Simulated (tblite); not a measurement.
## Run report: C3H3F3OS (charge −1), geometry relaxation (part 1 of 2)

System: C3H3F3OS, charge −1, multiplicity 2, SMILES CO[C]([S-])C(F)(F)F.
Method: GFN2-xTB geometry optimisation, gas phase (tblite 0.8.0).

It belongs to a series of runs on one base structure; here: electron added.

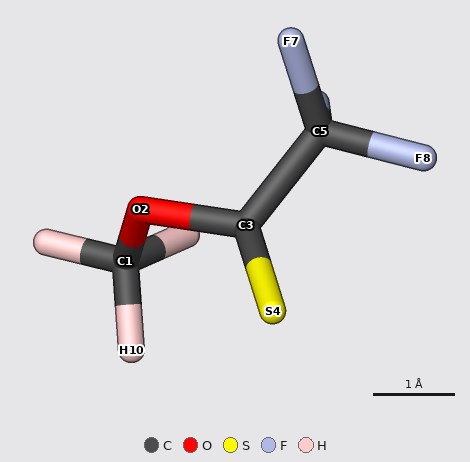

**Figure 1.** The starting structure (stick view, seen at a tilt; atoms are numbered from 1 in the order of the input).

Input file:
```
{"job": {"kind": "relax", "xc": "GFN2-xTB", "basis": "xTB"}, "charge": -1, "multiplicity": 2}
C      1.689400    -0.013500     0.216600
O      0.744100     0.415400    -0.746000
C     -0.361400    -0.351100    -0.541500
S     -0.748300    -1.524300    -1.776100
C     -1.531800     0.301500     0.124300
F     -1.075300     0.707300     1.375800
F     -2.013900     1.430500    -0.515400
F     -2.550100    -0.573000     0.331900
H      1.241600    -0.006600     1.231800
H      2.056400    -1.034500     0.029500
H      2.554800     0.650900     0.243100
```

The first line tells a small driver script what to run in tblite; the rest is the geometry in Å.

Hardware: 1 CPU thread, shared host.

Launch command:
```bash
OMP_NUM_THREADS=1 python <driver script> task.json out
```

Output:
```
step      E/eV     max force
  0    -806.84073    3.250
  1    -807.05157    1.038
  2    -807.12792    0.745
  3    -807.15837    0.588
  4    -807.17526    0.306
  5    -807.18205    0.257
  6    -807.18860    0.287
  7    -807.19383    0.245
  8    -807.19968    0.214
  9    -807.20460    0.179
 10    -807.20744    0.139
 11    -807.20871    0.094
 12    -807.20970    0.117
 13    -807.21073    0.117
 14    -807.21155    0.070
 15    -807.21216    0.073
 16    -807.21288    0.081
 17    -807.21413    0.119
 18    -807.21634    0.174
 19    -807.21988    0.205
 20    -807.22451    0.211
 21    -807.22978    0.238
 22    -807.23513    0.282
 23    -807.23954    0.231
 24    -807.24227    0.231
 25    -807.24550    0.161
 26    -807.24772    0.132
 27    -807.24964    0.113
 28    -807.25087    0.089
 29    -807.25169    0.057
 30    -807.25199    0.048
 31    -807.25221    0.045
 32    -807.25244    0.040
 33    -807.25263    0.034
 34    -807.25278    0.036
 35    -807.25293    0.039
 36    -807.25311    0.040
 37    -807.25333    0.038
 38    -807.25355    0.044
 39    -807.25376    0.047
 40    -807.25401    0.047
 41    -807.25437    0.054
 42    -807.25486    0.059
 43    -807.25540    0.079
 44    -807.25595    0.087
 45    -807.25655    0.092
 46    -807.25738    0.099
 47    -807.25862    0.109
 48    -807.26013    0.128
 49    -807.26196    0.153
 50    -807.26430    0.173
 51    -807.26516    0.227
 52    -807.26837    0.168
 53    -807.27010    0.134
 54    -807.27174    0.133
 55    -807.27310    0.191
 56    -807.27471    0.107
 57    -807.27593    0.136
 58    -807.27695    0.051
 59    -807.27729    0.044
 60    -807.27760    0.046
 61    -807.27775    0.042
 62    -807.27792    0.034
 63    -807.27804    0.026
 64    -807.27813    0.027
 65    -807.27820    0.023
 66    -807.27826    0.024
 67    -807.27831    0.025
 68    -807.27835    0.018
 69    -807.27838    0.017
 70    -807.27842    0.017
 71    -807.27848    0.027
 72    -807.27856    0.031
 73    -807.27868    0.032
 74    -807.27889    0.044
 75    -807.27928    0.061
 76    -807.27999    0.076
 77    -807.28095    0.086
 78    -807.28191    0.082
 79    -807.28235    0.045
 80    -807.28250    0.021
 81    -807.28254    0.026
 82    -807.28258    0.012
 83    -807.28259    0.011
 84    -807.28261    0.010
 85    -807.28262    0.012
 86    -807.28266    0.017
 87    -807.28271    0.022
 88    -807.28281    0.028
 89    -807.28298    0.042
 90    -807.28327    0.056
 91    -807.28368    0.061
 92    -807.28410    0.045
 93    -807.28446    0.042
 94    -807.28458    0.030
 95    -807.28465    0.015
 96    -807.28469    0.020
 97    -807.28471    0.016
 98    -807.28473    0.008
```

Trajectory as extended XYZ (Å, eV, eV/Å), 43 of the 99 frames kept, from step=0 to step=98:
```
11
Properties=species:S:1:pos:R:3:forces:R:3 step=0 energy=-806.84073
C     1.6894   -0.0135    0.2166    0.4690   0.1180   0.6490
O     0.7441    0.4154   -0.7460    1.2980   0.4540   0.7970
C    -0.3614   -0.3511   -0.5415   -2.3510  -1.5110  -1.6590
S    -0.7483   -1.5243   -1.7761    0.1600   0.5460   0.7880
C    -1.5318    0.3015    0.1243    1.5170  -1.0580  -0.4330
F    -1.0753    0.7073    1.3758   -1.0250   0.4060  -0.2540
F    -2.0139    1.4305   -0.5154   -0.2870  -0.3540   0.8280
F    -2.5501   -0.5730    0.3319    0.2910   1.1020   0.0690
H     1.2416   -0.0066    1.2318    0.1490   0.0000  -0.3340
H     2.0564   -1.0345    0.0295   -0.2060   0.0900  -0.1880
H     2.5548    0.6509    0.2431   -0.0150   0.2050  -0.2630
11
Properties=species:S:1:pos:R:3:forces:R:3 step=2 energy=-807.12792
C     1.7022   -0.0123    0.2340    0.1500  -0.0970   0.1590
O     0.7680    0.4180   -0.7176   -0.2010  -0.1890   0.2770
C    -0.4076   -0.3784   -0.5917    0.4360   0.4650  -0.3490
S    -0.7466   -1.5180   -1.7614   -0.1460  -0.5900  -0.4300
C    -1.4909    0.2710    0.1145    0.0800  -0.1080   0.0560
F    -1.1079    0.7201    1.3648   -0.2970   0.1600  -0.1730
F    -2.0225    1.4185   -0.4872   -0.1030  -0.0940   0.3710
F    -2.5423   -0.5375    0.3347   -0.0590   0.3080   0.0640
H     1.2460   -0.0066    1.2260    0.0810  -0.0130   0.2420
H     2.0503   -1.0319    0.0234   -0.0140  -0.0250  -0.0720
H     2.5567    0.6597    0.2345    0.0720   0.1820  -0.1440
11
Properties=species:S:1:pos:R:3:forces:R:3 step=5 energy=-807.18205
C     1.7148   -0.0177    0.2511   -0.0230  -0.0120   0.0390
O     0.7676    0.4125   -0.6966    0.0690   0.0560  -0.0490
C    -0.4007   -0.3639   -0.6343   -0.1750   0.0170  -0.1240
S    -0.7527   -1.5520   -1.7803    0.0660  -0.0560   0.0390
C    -1.4802    0.2608    0.1125   -0.1540   0.1030  -0.0830
F    -1.1295    0.7340    1.3558    0.1490  -0.0280   0.0370
F    -2.0335    1.4147   -0.4586   -0.0770   0.1260  -0.0230
F    -2.5482   -0.5155    0.3397   -0.0700  -0.1300   0.0000
H     1.2573   -0.0085    1.2451    0.1880  -0.0370   0.1720
H     2.0503   -1.0347    0.0180    0.0730  -0.0250   0.0380
H     2.5601    0.6729    0.2217   -0.0440  -0.0130  -0.0440
11
Properties=species:S:1:pos:R:3:forces:R:3 step=7 energy=-807.19383
C     1.7168   -0.0208    0.2590   -0.0410  -0.0060  -0.0270
O     0.7698    0.4134   -0.6936   -0.0420  -0.0690   0.0600
C    -0.4083   -0.3541   -0.6565   -0.2380   0.0550  -0.0130
S    -0.7496   -1.5691   -1.7847    0.1100   0.1210   0.1790
C    -1.4906    0.2667    0.1060    0.0200  -0.0280  -0.0590
F    -1.1239    0.7354    1.3547    0.0720  -0.1150  -0.1360
F    -2.0436    1.4239   -0.4513   -0.0910   0.0460   0.0000
F    -2.5558   -0.5191    0.3411    0.0750   0.0340  -0.0460
H     1.2765   -0.0121    1.2657    0.1550  -0.0240  -0.0270
H     2.0564   -1.0375    0.0196    0.0290   0.0440   0.0690
H     2.5577    0.6760    0.2141   -0.0480  -0.0590  -0.0020
11
Properties=species:S:1:pos:R:3:forces:R:3 step=9 energy=-807.20460
C     1.7158   -0.0251    0.2648   -0.0020  -0.0280  -0.0400
O     0.7665    0.4091   -0.6867   -0.1300  -0.0560   0.1090
C    -0.4285   -0.3375   -0.6788    0.0540   0.1010   0.0560
S    -0.7387   -1.5800   -1.7777    0.0570   0.0410   0.1040
C    -1.5014    0.2723    0.0960    0.0780  -0.0480   0.0190
F    -1.1118    0.7283    1.3438   -0.0020  -0.0790  -0.1480
F    -2.0613    1.4374   -0.4441   -0.1050  -0.0140   0.0430
F    -2.5594   -0.5212    0.3388    0.0450   0.1070  -0.0640
H     1.3072   -0.0177    1.2854    0.0190  -0.0010  -0.1070
H     2.0651   -1.0379    0.0265   -0.0060   0.0050   0.0360
H     2.5519    0.6749    0.2060   -0.0070  -0.0290  -0.0080
11
Properties=species:S:1:pos:R:3:forces:R:3 step=12 energy=-807.20970
C     1.7162   -0.0292    0.2648    0.0280  -0.0080  -0.0010
O     0.7593    0.4082   -0.6759    0.0570   0.1020   0.0090
C    -0.4340   -0.3253   -0.6852    0.0280  -0.0220   0.0140
S    -0.7287   -1.5835   -1.7661    0.0330  -0.0460   0.0250
C    -1.5023    0.2729    0.0919   -0.0350   0.0260  -0.0180
F    -1.1049    0.7203    1.3308    0.0230   0.0210   0.0460
F    -2.0789    1.4432   -0.4376   -0.0510   0.0040   0.0170
F    -2.5603   -0.5160    0.3323   -0.0500  -0.0170  -0.0320
H     1.3212   -0.0204    1.2872   -0.0460  -0.0040  -0.0040
H     2.0686   -1.0399    0.0314   -0.0150  -0.0500  -0.0290
H     2.5491    0.6723    0.2006    0.0280  -0.0070  -0.0280
11
Properties=species:S:1:pos:R:3:forces:R:3 step=14 energy=-807.21155
C     1.7189   -0.0318    0.2638    0.0050   0.0160   0.0100
O     0.7595    0.4161   -0.6692    0.0500   0.0370  -0.0330
C    -0.4312   -0.3211   -0.6849   -0.0600  -0.0100  -0.0120
S    -0.7214   -1.5885   -1.7583    0.0560  -0.0110   0.0410
C    -1.5042    0.2744    0.0896   -0.0390   0.0230  -0.0200
F    -1.1011    0.7184    1.3279   -0.0220   0.0280   0.0480
F    -2.0911    1.4449   -0.4329    0.0160  -0.0010   0.0050
F    -2.5643   -0.5135    0.3260   -0.0050  -0.0420  -0.0060
H     1.3214   -0.0216    1.2852   -0.0090  -0.0120   0.0180
H     2.0679   -1.0450    0.0307   -0.0400   0.0000  -0.0470
H     2.5510    0.6703    0.1962    0.0470  -0.0290  -0.0040
11
Properties=species:S:1:pos:R:3:forces:R:3 step=16 energy=-807.21288
C     1.7209   -0.0327    0.2635   -0.0210   0.0120  -0.0110
O     0.7614    0.4234   -0.6667   -0.0420  -0.0470  -0.0150
C    -0.4317   -0.3170   -0.6854   -0.0090   0.0650  -0.0150
S    -0.7121   -1.5934   -1.7500    0.0550  -0.0030   0.0430
C    -1.5083    0.2774    0.0871    0.0120  -0.0070   0.0230
F    -1.1004    0.7187    1.3286   -0.0800   0.0070  -0.0090
F    -2.0987    1.4462   -0.4291    0.0370  -0.0020   0.0010
F    -2.5673   -0.5148    0.3211    0.0390  -0.0130   0.0080
H     1.3214   -0.0234    1.2851    0.0260  -0.0080  -0.0040
H     2.0645   -1.0484    0.0270   -0.0540   0.0410  -0.0400
H     2.5557    0.6666    0.1928    0.0370  -0.0460   0.0200
11
Properties=species:S:1:pos:R:3:forces:R:3 step=19 energy=-807.21988
C     1.7256   -0.0347    0.2581   -0.0700  -0.0450  -0.0870
O     0.7633    0.4547   -0.6565   -0.1480  -0.0050   0.0610
C    -0.4374   -0.2793   -0.6944    0.1590   0.1060  -0.0730
S    -0.6459   -1.6218   -1.6919   -0.0030   0.0020   0.0610
C    -1.5258    0.2899    0.0807    0.1260  -0.0820   0.1020
F    -1.1203    0.7232    1.3327   -0.1370  -0.0500  -0.0370
F    -2.1300    1.4540   -0.4102    0.0280   0.0340  -0.0720
F    -2.5730   -0.5254    0.2971    0.0930   0.0470   0.0330
H     1.3293   -0.0346    1.2830    0.1080   0.0290  -0.0520
H     2.0301   -1.0562   -0.0054   -0.0420   0.0260   0.0040
H     2.5896    0.6327    0.1809   -0.1140  -0.0610   0.0590
11
Properties=species:S:1:pos:R:3:forces:R:3 step=21 energy=-807.22978
C     1.7255   -0.0389    0.2433   -0.0570  -0.0650  -0.0630
O     0.7584    0.4985   -0.6416    0.0210   0.2010   0.0900
C    -0.4374   -0.2264   -0.7104    0.0760  -0.0280  -0.1120
S    -0.5566   -1.6538   -1.6057   -0.0650   0.0480   0.1050
C    -1.5379    0.2994    0.0801    0.0880  -0.0280   0.0030
F    -1.1616    0.7269    1.3398   -0.0350  -0.0790   0.0660
F    -2.1633    1.4644   -0.3934    0.0580  -0.0150  -0.1280
F    -2.5705   -0.5379    0.2687    0.0630   0.0150   0.0340
H     1.3448   -0.0468    1.2730    0.1110   0.0280  -0.0090
H     1.9770   -1.0631   -0.0516   -0.0220  -0.0710   0.0070
H     2.6271    0.5806    0.1718   -0.2380  -0.0060   0.0070
11
Properties=species:S:1:pos:R:3:forces:R:3 step=23 energy=-807.23954
C     1.7191   -0.0458    0.2279   -0.0170  -0.0100   0.0420
O     0.7535    0.5398   -0.6251    0.1430   0.1660   0.0730
C    -0.4333   -0.1872   -0.7287   -0.0580  -0.0880  -0.0610
S    -0.4977   -1.6719   -1.5366   -0.0690   0.0860   0.1050
C    -1.5387    0.3032    0.0809   -0.0620   0.0790  -0.1020
F    -1.1955    0.7226    1.3479    0.0910  -0.0490   0.0980
F    -2.1794    1.4701   -0.3922    0.1210  -0.1110  -0.0820
F    -2.5613   -0.5460    0.2519    0.0050  -0.0450  -0.0100
H     1.3656   -0.0538    1.2649    0.0020  -0.0300   0.0690
H     1.9365   -1.0710   -0.0841   -0.0540  -0.0930  -0.0370
H     2.6367    0.5426    0.1672   -0.1020   0.0950  -0.0950
11
Properties=species:S:1:pos:R:3:forces:R:3 step=26 energy=-807.24772
C     1.7146   -0.0506    0.2259    0.0370   0.0170   0.0400
O     0.7556    0.5623   -0.6117   -0.0480  -0.0780   0.0510
C    -0.4326   -0.1706   -0.7399    0.0200  -0.0140  -0.0360
S    -0.4850   -1.6764   -1.5078   -0.0210   0.0960   0.0880
C    -1.5414    0.3090    0.0751   -0.0090  -0.0040   0.0090
F    -1.1995    0.7149    1.3542    0.0420  -0.0230  -0.0390
F    -2.1757    1.4653   -0.3993    0.0710  -0.0540  -0.0110
F    -2.5568   -0.5510    0.2460    0.0060   0.0060  -0.0400
H     1.3776   -0.0589    1.2696   -0.0340  -0.0550   0.0290
H     1.9193   -1.0797   -0.0958   -0.0830   0.0570  -0.0160
H     2.6292    0.5385    0.1578    0.0180   0.0520  -0.0740
11
Properties=species:S:1:pos:R:3:forces:R:3 step=28 energy=-807.25087
C     1.7154   -0.0519    0.2280   -0.0080   0.0250  -0.0030
O     0.7541    0.5711   -0.6004   -0.0460  -0.0340   0.0300
C    -0.4332   -0.1580   -0.7475    0.0510  -0.0300  -0.0160
S    -0.4748   -1.6774   -1.4840   -0.0060   0.0150   0.0340
C    -1.5441    0.3121    0.0714    0.0500  -0.0560   0.0480
F    -1.1990    0.7097    1.3545    0.0010  -0.0150  -0.0490
F    -2.1725    1.4607   -0.4015   -0.0050   0.0520  -0.0040
F    -2.5553   -0.5539    0.2380   -0.0110   0.0170  -0.0220
H     1.3822   -0.0666    1.2744    0.0130  -0.0290  -0.0100
H     1.9027   -1.0811   -0.1051   -0.0340   0.0770   0.0070
H     2.6300    0.5379    0.1462   -0.0060  -0.0200  -0.0140
11
Properties=species:S:1:pos:R:3:forces:R:3 step=30 energy=-807.25199
C     1.7146   -0.0521    0.2268   -0.0210   0.0250  -0.0010
O     0.7512    0.5803   -0.5908    0.0070   0.0340   0.0020
C    -0.4320   -0.1479   -0.7534    0.0020  -0.0440   0.0200
S    -0.4597   -1.6805   -1.4600   -0.0030  -0.0360  -0.0070
C    -1.5442    0.3121    0.0709    0.0000  -0.0050  -0.0150
F    -1.2025    0.7057    1.3525    0.0080  -0.0090  -0.0040
F    -2.1759    1.4624   -0.4010    0.0120   0.0270   0.0110
F    -2.5547   -0.5555    0.2294   -0.0170   0.0060  -0.0080
H     1.3879   -0.0729    1.2746    0.0200  -0.0090   0.0090
H     1.8877   -1.0795   -0.1140   -0.0030   0.0280  -0.0080
H     2.6329    0.5304    0.1389   -0.0040  -0.0170   0.0010
11
Properties=species:S:1:pos:R:3:forces:R:3 step=33 energy=-807.25263
C     1.7123   -0.0489    0.2260    0.0110  -0.0080  -0.0010
O     0.7489    0.5877   -0.5859   -0.0280  -0.0060   0.0030
C    -0.4307   -0.1487   -0.7527   -0.0140   0.0000   0.0170
S    -0.4522   -1.6862   -1.4490    0.0080  -0.0160  -0.0060
C    -1.5449    0.3117    0.0687   -0.0120   0.0090  -0.0130
F    -1.2028    0.7025    1.3508   -0.0020  -0.0140   0.0130
F    -2.1754    1.4664   -0.3989    0.0320  -0.0120   0.0020
F    -2.5570   -0.5549    0.2235   -0.0080   0.0210  -0.0080
H     1.3926   -0.0771    1.2759    0.0060   0.0190   0.0040
H     1.8796   -1.0747   -0.1197    0.0020  -0.0140  -0.0190
H     2.6350    0.5249    0.1354    0.0050   0.0200   0.0080
11
Properties=species:S:1:pos:R:3:forces:R:3 step=35 energy=-807.25293
C     1.7118   -0.0472    0.2267    0.0120  -0.0130  -0.0100
O     0.7466    0.5876   -0.5855   -0.0190  -0.0310   0.0150
C    -0.4310   -0.1535   -0.7499    0.0010   0.0050  -0.0070
S    -0.4548   -1.6887   -1.4517    0.0160   0.0020   0.0060
C    -1.5450    0.3111    0.0673    0.0030  -0.0070   0.0290
F    -1.2014    0.7005    1.3511   -0.0100  -0.0160   0.0070
F    -2.1693    1.4671   -0.3990    0.0120   0.0130  -0.0110
F    -2.5590   -0.5526    0.2228   -0.0220   0.0150  -0.0100
H     1.3938   -0.0766    1.2776    0.0030   0.0210  -0.0160
H     1.8796   -1.0723   -0.1210    0.0050  -0.0110  -0.0070
H     2.6342    0.5273    0.1357   -0.0010   0.0220   0.0050
11
Properties=species:S:1:pos:R:3:forces:R:3 step=37 energy=-807.25333
C     1.7120   -0.0463    0.2266    0.0040  -0.0010  -0.0100
O     0.7422    0.5860   -0.5828    0.0280  -0.0190   0.0050
C    -0.4321   -0.1587   -0.7475    0.0020  -0.0160  -0.0190
S    -0.4557   -1.6925   -1.4534    0.0170   0.0210   0.0200
C    -1.5450    0.3099    0.0674    0.0000  -0.0140   0.0310
F    -1.2007    0.6960    1.3524   -0.0160  -0.0120   0.0070
F    -2.1605    1.4691   -0.3999   -0.0010   0.0310  -0.0060
F    -2.5637   -0.5479    0.2205   -0.0370   0.0010  -0.0070
H     1.3966   -0.0742    1.2785    0.0000   0.0000  -0.0220
H     1.8798   -1.0710   -0.1238    0.0150   0.0050   0.0130
H     2.6326    0.5321    0.1360   -0.0130   0.0050  -0.0120
11
Properties=species:S:1:pos:R:3:forces:R:3 step=40 energy=-807.25401
C     1.7132   -0.0457    0.2239   -0.0030   0.0090   0.0050
O     0.7369    0.5872   -0.5752    0.0200   0.0150  -0.0400
C    -0.4341   -0.1625   -0.7461   -0.0040   0.0010   0.0150
S    -0.4439   -1.7003   -1.4416   -0.0020   0.0090   0.0180
C    -1.5478    0.3080    0.0686   -0.0160   0.0100  -0.0380
F    -1.2045    0.6849    1.3550   -0.0340  -0.0120   0.0160
F    -2.1504    1.4774   -0.3987    0.0200  -0.0150   0.0260
F    -2.5770   -0.5397    0.2107   -0.0020   0.0120  -0.0030
H     1.4041   -0.0728    1.2769   -0.0040  -0.0280   0.0120
H     1.8770   -1.0692   -0.1312    0.0330   0.0050   0.0250
H     2.6319    0.5353    0.1317   -0.0070  -0.0050  -0.0350
11
Properties=species:S:1:pos:R:3:forces:R:3 step=42 energy=-807.25486
C     1.7144   -0.0441    0.2203   -0.0030   0.0070   0.0050
O     0.7337    0.5895   -0.5708   -0.0410   0.0080  -0.0390
C    -0.4362   -0.1655   -0.7431    0.0080   0.0370   0.0340
S    -0.4275   -1.7085   -1.4234   -0.0340  -0.0290   0.0060
C    -1.5534    0.3067    0.0677    0.0010   0.0290  -0.0380
F    -1.2146    0.6705    1.3603   -0.0420  -0.0170   0.0150
F    -2.1375    1.4872   -0.3944    0.0210  -0.0360   0.0290
F    -2.5944   -0.5295    0.1978    0.0490   0.0220  -0.0250
H     1.4121   -0.0745    1.2748   -0.0050  -0.0220   0.0250
H     1.8773   -1.0666   -0.1373    0.0330  -0.0060   0.0150
H     2.6315    0.5374    0.1222    0.0130   0.0060  -0.0270
11
Properties=species:S:1:pos:R:3:forces:R:3 step=44 energy=-807.25595
C     1.7156   -0.0407    0.2167    0.0060   0.0030  -0.0060
O     0.7286    0.5895   -0.5701   -0.0390  -0.0180   0.0060
C    -0.4381   -0.1723   -0.7363    0.0090   0.0310   0.0110
S    -0.4162   -1.7187   -1.4069   -0.0600  -0.0510   0.0070
C    -1.5588    0.3057    0.0656    0.0270   0.0200   0.0250
F    -1.2299    0.6513    1.3693   -0.0240  -0.0130   0.0140
F    -2.1152    1.4972   -0.3887   -0.0080   0.0140   0.0050
F    -2.6136   -0.5145    0.1821    0.0600  -0.0070  -0.0620
H     1.4202   -0.0767    1.2738   -0.0020   0.0070  -0.0040
H     1.8839   -1.0625   -0.1410    0.0140  -0.0020   0.0010
H     2.6290    0.5445    0.1096    0.0190   0.0160   0.0020
11
Properties=species:S:1:pos:R:3:forces:R:3 step=47 energy=-807.25862
C     1.7203   -0.0297    0.2071    0.0300  -0.0100  -0.0140
O     0.7111    0.5829   -0.5670    0.1000  -0.0300   0.0300
C    -0.4424   -0.1968   -0.7148   -0.0290  -0.0520  -0.0360
S    -0.4107   -1.7519   -1.3702   -0.0720   0.0260   0.0610
C    -1.5647    0.3034    0.0659   -0.0200  -0.0190   0.0350
F    -1.2725    0.5987    1.3974    0.0070   0.0110  -0.0180
F    -2.0499    1.5260   -0.3745   -0.0210   0.0520   0.0370
F    -2.6525   -0.4749    0.1299    0.0120  -0.0560  -0.0780
H     1.4384   -0.0773    1.2689    0.0220   0.0570  -0.0470
H     1.9065   -1.0495   -0.1495   -0.0150   0.0180  -0.0260
H     2.6218    0.5719    0.0809   -0.0140   0.0030   0.0550
```

Timing: the GFN2-xTB geometry optimisation behind this (11 atoms in its input) took 0.53 s of wall time on one thread of Arm Neoverse V1, with a peak memory of 0.18 GiB. The machine was shared, so the time is rough.
